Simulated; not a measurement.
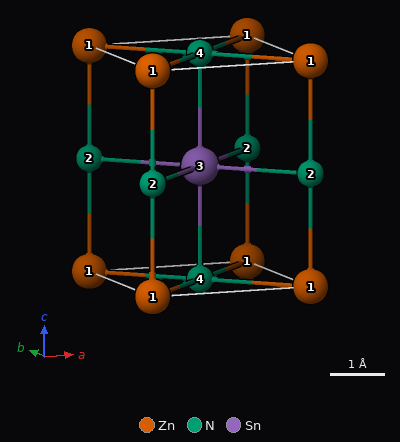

Figure 1. The input geometry (ball-and-stick view of the cell of the calculation, seen slightly off an axis; atoms are numbered from 1 in the order of the input). An atom can appear more than once, as a periodic image. Near neighbours in the periodic cell (some may lie outside the picture): Zn has 6 N at 2.16 to 2.27 Å; N has 4 Sn at 2.27 Å and 2 Zn at 2.16 Å; Sn has 6 N at 2.16 to 2.27 Å; N has 2 Sn at 2.16 Å and 4 Zn at 2.27 Å.

# Run report: ZnSnN2, Wannier-function calculation

ZnSnN2 (4 atoms in the cell), computed with maximally localised Wannier functions of PBE bands, plane waves, PAW, no spin polarisation.

The structure was built on a prototype by a generator; it need not be a known phase. The geometry comes from this level: r2SCAN. It belongs to a series of runs on one base structure; here: metal d and anion p. Figures and captions count atoms from 1; the log counts them from 0 in places.

## The input
```yaml
crystal:
  lattice:
    - [3.2065606148, 0.0, 0.0]
    - [0.0, 3.2065606148, 0.0]
    - [0.0, 0.0, 4.3142270821]
  atoms:
    - { symbol: Zn, position: [0.0, 0.0, 0.0] }
    - { symbol: "N", position: [0.0, 0.0, 0.5] }
    - { symbol: Sn, position: [0.5, 0.5, 0.5] }
    - { symbol: "N", position: [0.5, 0.5, 0.0] }
kpoints:
  mp_grid: { grid: [6, 6, 6] }
  band_path:
    path:
      - [[0.0, 0.0, 0.0], [7.113939661109e-51, 0.5, 3.663380857699e-34], [0.5, 0.5, 2.454262555231e-33], [0.0, 0.0, 0.0], [9.444652453994e-50, 1.065037931149e-50, 0.5], [9.444652453994e-50, 0.5, 0.5], [0.5, 0.5, 0.5], [9.444652453994e-50, 1.065037931149e-50, 0.5]]
      - [[7.113939661109e-51, 0.5, 3.663380857699e-34], [9.444652453994e-50, 0.5, 0.5]]
      - [[0.5, 0.5, 2.454262555231e-33], [0.5, 0.5, 0.5]]
    npoints: 10
hamiltonian:
  xc: pbe
scf:
  occupations: { method: fermi_dirac, width: 0.02 }
  n_extra_bands: 6
output:
  forces: false
  stress: false
  eigenvalues: true
  wannier:
    kmesh: [6, 6, 4]
    projections: [{ species: Zn, l: d, shell: 3 }, { species: "N", l: p, shell: 2 }]
    minimise: true
    write_hr: true
    conv_tol: 1.0e-08
    max_iter: 3000
```

## File wannier.win
```
! dft wannier90 interface
! projections by site (counted from 0) and shell: 0 3D, 1 2P, 3 2P
! states of the run's bands (counted from 1): combinations of 8-19
! their least projectability: 0.5857
num_bands = 11
num_wann  = 11
num_iter  = 2000
conv_tol = 1e-8
conv_window = 5
guiding_centres = true
write_hr = true

begin unit_cell_cart
Ang
             3.2065606148                      0.0                      0.0
                      0.0             3.2065606148                      0.0
                      0.0                      0.0             4.3142270821
end unit_cell_cart

begin atoms_frac
Zn                       0.0                      0.0                      0.0
N                        0.0                      0.0                      0.5
Sn                       0.5                      0.5                      0.5
N                        0.5                      0.5                      0.0
end atoms_frac

mp_grid = 6 6 4
```

Command:
```bash
dft run input.yaml --threads 4 --pin off --max-ram 3686MiB --backend cpu --events-out ev --progress --plain --runs-dir out
```

## What the program printed
```
scf.n_extra_bands = 6 over 18 filled bands (N_el = 36.0): the run solves 24 bands
Engine: dft, aarch64-unknown-linux-gnu
Pseudopotentials: kind: paw
Pseudopotential: Zn, paw, valence charge 12, recommended cutoff 420 eV (normal), Zn.paw
Pseudopotential: N, paw, valence charge 5, recommended cutoff 420 eV (normal), N.paw
Pseudopotential: Sn, paw, valence charge 14, recommended cutoff 420 eV (normal), Sn.paw
Functional definition: PBE
  parameter kappa = 0.804
  parameter beta = 0.06672455060314922
  exchange = pbe_x(kappa = kappa, mu = beta*pi^2/3)
  correlation = pbe_c(beta = beta)
Crystal: 4 atoms, lattice volume = 44.359 Å³
Basis set: ecut = 420 eV, 855 PW (Γ)
Bands: 24, of which v1, the nominal top of the filled ones, is band 18 counted from 1 (17 counted from 0)
Symmetry: 16 space group operations
Space group: P4/mmm (ITA 123), of the structure as read, at distance tolerance 3.5e-5 Å
k-points: 40 of 216
Non-local potential: Zn, projectors of the file, l = 0: 2, l = 1: 2, l = 2: 3, l = 3: 1
Non-local potential: N, projectors of the file, l = 0: 2, l = 1: 2, l = 2: 1
Non-local potential: Sn, projectors of the file, l = 0: 2, l = 1: 2, l = 2: 2, l = 3: 2
PAW form: soft (Blöchl's): semilocal exchange-correlation on the pseudo side does not see the compensation charge
PAW one-centre angular grid: Zn, 590 points (default); XC on 64 Gauss nodes
PAW one-centre angular grid: N, 110 points (default); XC on 64 Gauss nodes
PAW one-centre angular grid: Sn, 590 points (default); XC on 64 Gauss nodes
Initial density: superposition of atomic densities (neutral atoms: chi_scale 0, normalization atom), corrected by the library's trained network
Initial wavefunctions: pseudopotential atomic-orbital guess
Functional: x = pbe(κ = 0.804, μ = 0.2195149727645171), c = pbe(β = 0.06672455060314922)
SCF iter   1: F=—  HF=-10109.527930 eV  |F-HF|=—  |Δ(HF+E_count)|=         —  Δρ=3.40e-3  dr2=3.63e-3  ethr=1.77e-3  ⟨swp⟩=6.0  Hψ=4694  notcnv=0
preconditioner: auto → Kerker (q_TF=auto, 2.635 Å⁻¹)  [metal: Δε(μ)=0.032 eV  Ē_g=16.950 eV  σ=0.020 eV  W_gap=0.37  n_scr=14 (ndim 8)  ℏωp=33.5 eV  f_vac=0.000  D(μ)=1.34/eV (n_scr^D=6)]
SCF iter   2: F=—  HF=-10109.527400 eV  |F-HF|=—  |Δ(HF+E_count)|=   5.30e-4  Δρ=1.91e-3  dr2=1.68e-3  ethr=1.01e-5  ⟨swp⟩=2.0  Hψ=1781  notcnv=0  defer=32
SCF iter   3: F=—  HF=-10109.527165 eV  |F-HF|=—  |Δ(HF+E_count)|=   2.35e-4  Δρ=5.69e-4  dr2=1.41e-4  ethr=4.66e-6  ⟨swp⟩=2.2  Hψ=1728  notcnv=0  defer=32
SCF iter   4: F=—  HF=-10109.527088 eV  |F-HF|=—  |Δ(HF+E_count)|=   7.70e-5  Δρ=2.23e-4  dr2=4.39e-5  ethr=3.93e-7  ⟨swp⟩=2.0  Hψ=1110  notcnv=0  defer=32
SCF iter   5: F=—  HF=-10109.527073 eV  |F-HF|=—  |Δ(HF+E_count)|=   1.41e-5  Δρ=1.66e-4  dr2=9.31e-6  ethr=1.22e-7  ⟨swp⟩=2.0  Hψ=1591  notcnv=0  defer=32
SCF iter   6: F=—  HF=-10109.527070 eV  |F-HF|=—  |Δ(HF+E_count)|=   3.74e-6  Δρ=9.50e-5  dr2=2.63e-6  ethr=2.59e-8  ⟨swp⟩=2.2  Hψ=1412  notcnv=0  defer=32
SCF iter   7: F=-10109.527068 eV  HF=-10109.527068 eV  |F-HF|=9.74e-9  |Δ(HF+E_count)|=   1.43e-6  Δρ=1.17e-5  dr2=6.09e-8  ethr=2.78e-10  ⟨swp⟩=5.3  Hψ=3749  notcnv=0
SCF 1 converged in 7 iterations: F = -10109.527068 eV  dr2 = 6.09e-8
  greatest PAW one-centre occupation: 0.994 electrons in one spin orbital (limit 2), on the Sn atom at site 2 (counted from 0), in its partial waves of l = 2
NSCF: frozen V_eff on 93 k-points
NSCF: frozen V_eff on 34 k-points
the Wannier pass solved 34 of the 144 points of its mesh, and has the states at the others by symmetry: states obtained by the crystal's operations at points that were solved too leave a residual of 2.42e-13 eV (read by the count's bands and the next), within 6.67e-6 eV
NSCF: frozen V_eff on 34 k-points
the Wannier pass solved 34 of the 144 points of its mesh, and has the states at the others by symmetry: states obtained by the crystal's operations at points that were solved too leave a residual of 2.92e-13 eV (read by the count's bands and the next), within 6.67e-6 eV
SCF converged after 7 iterations
Free energy (F): -10109.527068 eV
Harris-Foulkes:  -10109.527068 eV  (|F-HF|=9.74e-9)
Internal energy: -10109.525312 eV  (E = F + TS)
E sigma→0 (E₀):  -10109.526190 eV
Entropy (-TS):   -0.001756 eV (-0.439 meV/atom)
Fermi energy:    13.690013 eV
--- Per-component energies (eV) ---
  E_band       = 107.780689
  E_kinetic    = 580.576944
  E_local      = -2289.469344  (includes V_loc(G=0)·N_el)
  E_nonlocal   = 679.650785
  E_hartree    = 1121.930124
  E_xc         = -638.446611
  E_vxc        = -299.802375  (∫ρ·V_xc dr)
  E_paw        = -6229.130424  (= ΣΔE_a)
  E_vpaw       = -807.036164  (= ΣTr[D̂ρ^β])
  E_aug_tail   = -0.000182  (compensation charges beyond the density's cutoff)
  E_ewald      = -3334.636604
  E_smearing   = -0.001756  (= −TS)
  E_closure    = 0.000000  (closes the sum)
  Σ components = -10109.527068   (vs F -10109.527068, Δ=0.00e0)
--- Band table (eV; the first three rows and the last of 40) ---
  k-point 0: bands = ["-8.4703", "-8.4202", "-8.1547", "-8.0881", "-8.0881", "-3.5773", "0.6578", "6.6318", "7.4801", "7.7621", "7.7621", "7.8511", "8.2263", "9.5995", "9.5995", "11.9195", "11.9261", "12.6420", "12.6420", "15.5019", "20.2207", "23.3310", "25.0632", "25.0632"]
  k-point 1: bands = ["-8.4514", "-8.4200", "-8.1546", "-8.0901", "-8.0901", "-3.4194", "0.2540", "6.4933", "7.4808", "7.6840", "7.6840", "7.8508", "8.4722", "9.7966", "9.7966", "10.8798", "12.5580", "12.5580", "13.2823", "16.2047", "20.3550", "22.9535", "24.5510", "24.5510"]
  k-point 2: bands = ["-8.4196", "-8.4135", "-8.1544", "-8.0940", "-8.0940", "-2.9829", "-0.6322", "6.4915", "7.4822", "7.5544", "7.5544", "7.8502", "8.3267", "10.2114", "10.2114", "10.4888", "12.3398", "12.3398", "15.1185", "17.7152", "20.7168", "21.8755", "23.5642", "23.8513"]
  k-point 39: bands = ["-8.6202", "-8.1736", "-8.1736", "-8.1442", "-8.0565", "0.0325", "0.2870", "6.1923", "6.1923", "6.8689", "7.0508", "8.0295", "8.3812", "8.5693", "8.5693", "9.5534", "9.5534", "10.3914", "17.0941", "19.5630", "21.2246", "21.2246", "21.6451", "22.5514"]
Wannier search: line search 1 of at most 3000: gauge-dependent spread (as the search counts it) 0.2857145 Å², largest recent change 5.0e-2 Å² and fall left 2.0e-5 Å² against conv_tol 1.0e-8 Å², 0 stops escaped
```

## File wannier.spreads.toml
```
omega_i_ang2 = 11.815373132997252
omega_d_ang2 = 0.0000000000000000000000000018804116581210745
omega_od_ang2 = 0.28565375101553164
omega_total_ang2 = 12.101026884012784
least_projectability = 0.58574843731658
b_vectors_match_mmn = true
n_iter = 8
converged = true
rejected_fitted_steps = 0

[[wannier]]
r = [0.00000000000000005028660890415886, 0.00000000000000007100429863639562, 0.00000000000000004738418054922657]
spread = 0.3254247529487547

[[wannier]]
r = [0.0000000000000000500395425550116, -0.00000000000000007517087189282558, 0.000000000000000011637522874689887]
spread = 0.34281727263077694

[[wannier]]
r = [-0.00000000000000006591743971998175, 0.00000000000000008491150079258976, -0.0000000000000000657824385763645]
spread = 0.3428172726329259

[[wannier]]
r = [-0.00000000000000003148936645325502, 0.000000000000000025880272032273006, -0.000000000000000013877773139164383]
spread = 0.3975746980302155

[[wannier]]
r = [0.0000000000000000140700011410499, 0.00000000000000007427891396515514, 0.00000000000000015697803658721134]
spread = 0.4133994558086416

[[wannier]]
r = [0.000000000000000044422640762191486, 0.00000000000000012809696649418734, 2.157113541050004]
spread = 1.525663943483261

[[wannier]]
r = [1.6032803073999957, 1.6032803073999957, 0.00000000000000008874155348393924]
spread = 1.603412958001459

[[wannier]]
r = [1.603280307399996, 1.6032803073999962, -0.00000000000000006306969314107721]
spread = 1.6034129580018588

[[wannier]]
r = [-0.000000000000000007947218265495212, -0.00000000000000004459920312859109, 2.1571135410500024]
spread = 1.8331744165353507

[[wannier]]
r = [-0.00000000000000001551263402263142, -0.000000000000000032909021852916885, 2.1571135410500024]
spread = 1.8331744165621053

[[wannier]]
r = [1.603280307399995, 1.6032803073999955, 0.000000000000005616185212489903]
spread = 1.8801547393771196

[[curvature_check]]
after_line_search = 8
omega_tilde_before_ang2 = 0.28565375101553164
krylov_steps = 25
lowest_ritz_value_ang2 = 0.0013174477959560249
residual_ang2 = 5.506530796327674e-12
settled = true
outcome = "no-negative-curvature"
```

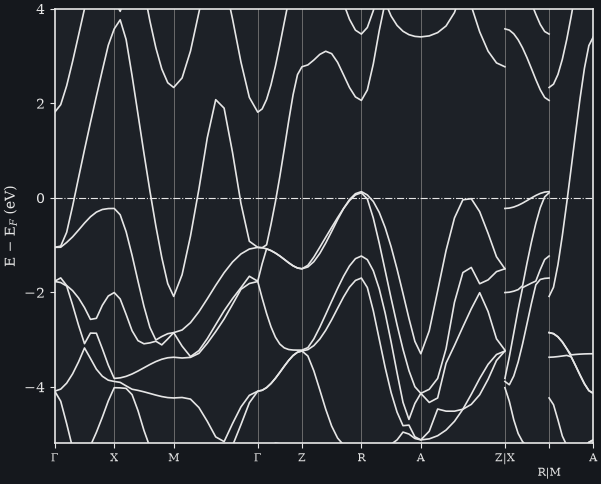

Figure 2. Band structure along Γ–X–M–Γ–Z–R–A–Z|X–R|M–A, with energies from the Fermi level. Bands cross the Fermi level: a metal at this level of theory.

## Key numbers

- outcome: converged
- space group (tolerance 0.01 Å): P4/mmm (123)
- electrons treated: 36
- free energy: −10109.5271 eV
- total spread of the Wannier functions: 12.101 Å²
- Fermi energy: 13.690 eV
- band gap: none (metallic)
- hardware: 4 threads of Arm Neoverse V1, 24 GiB of memory available, shared host
- wall time: 3.7 s (CPU time 13 s)
- peak memory: 0.39 GiB
